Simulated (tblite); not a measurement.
Frequency calculation, with input and output: C₅H₁₁BOS

- system: C₅H₁₁BOS, SMILES CCCB1OCCS1
- method: GFN2-xTB harmonic vibrations, gas phase (tblite 0.8.0)

It belongs to a series of runs on one base structure; here: CH2 inserted into a C-C bond.

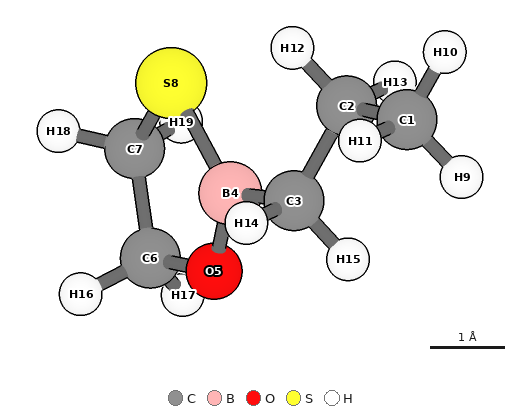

*The structure (ball-and-stick view, seen at a tilt; atoms are numbered from 1 in the order of the input).*

Bond lengths as drawn: B–C 1.58 Å, B–O 1.34 Å, B–S 1.82 Å, C–C 1.52 to 1.53 Å, C–H 1.09 to 1.10 Å, C–O 1.41 Å and C–S 1.83 Å.

### Input
```
{"job": {"kind": "ir", "xc": "GFN2-xTB", "basis": "xTB"}, "charge": 0, "multiplicity": 1}
C     -3.312008    -0.291504    -0.310524
C     -1.868203    -0.621370     0.048670
C     -0.936848     0.569877    -0.203791
B      0.588670     0.309750     0.129390
O      1.572270     0.959363    -0.505808
C      2.890099     0.726368    -0.061736
C      2.938099    -0.522506     0.825607
S      1.220775    -0.849201     1.376447
H     -3.387408    -0.007079    -1.358251
H     -3.955360    -1.152031    -0.142022
H     -3.677738     0.535472     0.294606
H     -1.805246    -0.910314     1.099856
H     -1.533215    -1.474722    -0.544540
H     -1.291589     1.413313     0.396384
H     -1.031704     0.884145    -1.245804
H      3.211642     1.613591     0.497469
H      3.530155     0.613646    -0.942109
H      3.565762    -0.384939     1.702325
H      3.272042    -1.402607     0.276257
```

The first line tells a small driver script what to run in tblite; the rest is the geometry in Å.

Launched with:
```bash
OMP_NUM_THREADS=1 python <driver script> task.json out
```

### What the program printed
```
mode    cm-1     km/mol
  1      22.3      0.70
  2      69.4      0.91
  3      84.5      0.75
  4      98.8      0.55
  5     188.9      3.67
  6     235.5      0.01
  7     290.1      0.31
  8     303.8      1.50
  9     417.9     19.76
 10     497.6      5.25
 11     590.0      9.34
 12     607.6     11.47
 13     733.7      2.36
 14     747.8     34.14
 15     829.4      0.38
 16     847.4     12.09
 17     936.1     21.74
 18     954.4     91.34
 19     988.1     30.33
 20    1012.9     20.16
 21    1034.7     93.48
 22    1059.7     25.18
 23    1088.6     36.31
 24    1120.7      6.20
 25    1145.8      1.70
 26    1189.3      3.37
 27    1221.1     17.24
 28    1227.8     16.19
 29    1234.5     56.89
 30    1270.7     49.20
 31    1281.5     28.00
 32    1333.1     74.94
 33    1357.4     43.73
 34    1415.2      1.03
 35    1450.8      1.41
 36    1474.8      4.90
 37    1476.5      1.31
 38    1498.6      0.52
 39    1504.1      3.19
 40    1506.8      1.43
 41    2911.9     28.74
 42    2945.9     15.83
 43    2949.6     29.02
 44    2973.4     29.30
 45    2979.3     26.68
 46    2984.8     15.05
 47    2989.4     45.97
 48    3023.2      7.71
 49    3027.3     57.07
 50    3031.5     49.98
 51    3037.2     35.50
```

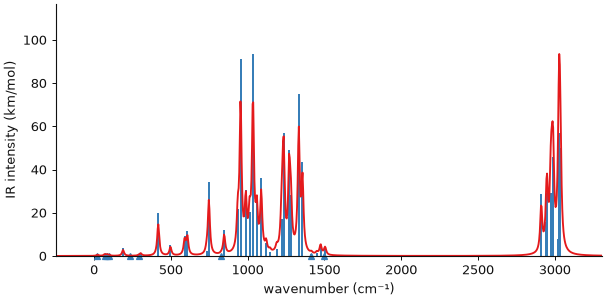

*Harmonic infrared spectrum, unscaled: sticks (degenerate modes added up, dark ones marked on the axis) with a Lorentzian envelope of 16 cm⁻¹ full width, scaled to the tallest stick.*

51 modes from 22 to 3037 cm⁻¹, none imaginary. The strongest line is at 1035 cm⁻¹ (93 km/mol).

### Results in brief

| quantity | value |
| --- | --- |
| outcome | converged |
| total energy | −678.2806 eV |
| zero-point energy | 98.9280 kcal/mol |
| hardware | 1 CPU thread, shared host |
| wall time | 1.2 s |
| peak memory | 0.18 GiB |

Hardware used: one thread of Arm Neoverse N1. The machine was shared with other jobs.
